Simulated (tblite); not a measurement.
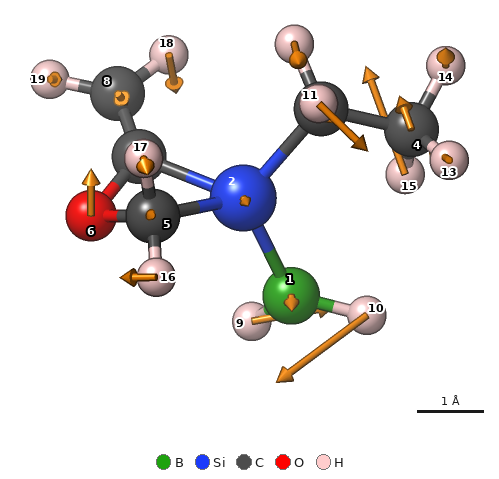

This is a relaxation of C$_{5}$H$_{11}$BOSi. The starting structure is drawn; orange arrows show the displacements, at their true length. The two geometries are superimposed by the best rigid fit.

Style: ball-and-stick. Shown face on.

Level of theory: GFN2-xTB geometry optimisation, gas phase in tblite. 

Question: Describe the change and its energy.

Answer: Over 256 geometry steps the energy falls by 1.287 eV. An H atom moves most after the best rigid fit: 1.80 Å. By element the largest moves are H 1.80 Å, O 0.75 Å, C 0.63 Å, B 0.31 Å, Si 0.19 Å. Near-neighbour distances that change, for instance: C–Si 1.818 → 1.948 Å, C–Si 1.812 → 1.923 Å, C–Si 1.864 → 1.921 Å, C–O 1.391 → 1.437 Å. Among the angles between lasting bonds that change: C–O–C 93.1° → 102.6°, O–C–C 133.9° → 124.8°, O–C–H 116.1° → 109.3°. Among other motions, torsion angles change about B–Si by about 90°, C–Si by about 50°, C–C by about 35°. Cost: 3.4 s on 1 thread of Arm Neoverse N1, with other jobs on the host.
